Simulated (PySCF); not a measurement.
# C$_{5}$H$_{10}$OSi: what the fields show

The calculation's input:

```
{"job": {"kind": "nmr", "xc": "PBE0", "basis": "pcSseg-1"}, "charge": 0, "multiplicity": 1}
C     -2.673831    -0.878050    -0.308285
C     -2.046133     0.166443     0.196392
C     -0.977983     0.941570    -0.519083
O      0.152443     1.197676     0.283168
C      0.882523     0.043533     0.594714
C      2.335626     0.308798     0.972102
Si     2.148169    -0.617197    -0.657172
H     -2.449333    -1.250312    -1.294776
H     -3.447377    -1.395380     0.233109
H     -2.273372     0.530379     1.189588
H     -1.365201     1.931022    -0.788489
H     -0.674188     0.409273    -1.435720
H      0.330834    -0.642871     1.238460
H      2.606236     1.354831     0.956890
H      2.689719    -0.186543     1.865009
H      2.412466    -2.043366    -0.659927
H      2.342403     0.142225    -1.875889
```

Command:

```sh
OMP_NUM_THREADS=1 python probes_run.py task.json out
```

Geometry: GFN2-xTB.

All numbers below come from PySCF, PBE0/pcSseg-1, SCF density, gas phase, non-relativistic.

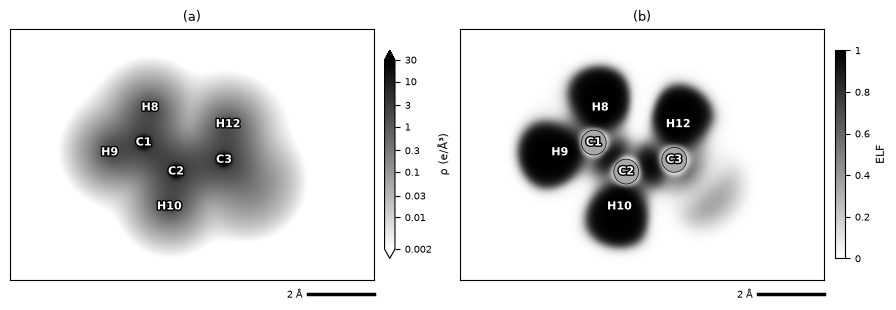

Figure 1. (a) total electron density; (b) ELF on the plane of atoms C1, C2 and H10. Grey discs cover the atomic cores in the ELF map.

> Read the bonding off the picture.

The plane passes through C and H nuclei. C–C (1.32 Å): ρ is about 2.3 e/Å³ halfway; the ELF peaks at about 0.90 between the atoms; a short, multiple covalent bond. C–H (1.08 Å): ρ at the midpoint is about 2 e/Å³; the ELF climbs to about 1 towards the hydrogen, as it does in any bond to H; a covalent bond by its length. C–C (1.50 Å): ρ is about 1.7 e/Å³ halfway; the ELF peaks at about 0.95 between the atoms, as expected for localised, covalent bonding.

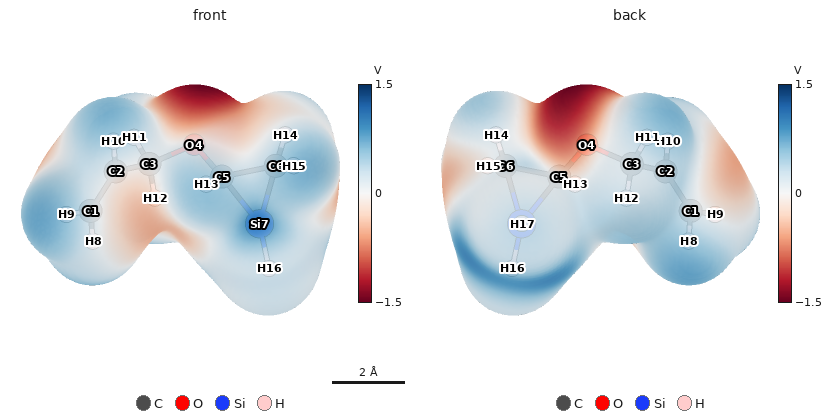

Figure 2. The molecular electrostatic potential painted on the density surface at 0.002 e/bohr³, seen from the front and from behind; the colour scale runs from red (negative) to blue (positive).

> Where is the surface potential most negative and most positive?

The most negative region (about −1.5 V) lies over O4, the most positive (about +1.0 V) over Si7. O4 is a likely acceptor of a hydrogen bond.

Cost: the PBE0/pcSseg-1 NMR shielding run behind this (17 atoms in its input) took 54 s of wall time on one thread of Arm Neoverse N1, with a peak memory of 0.87 GiB. The host was shared with other jobs.
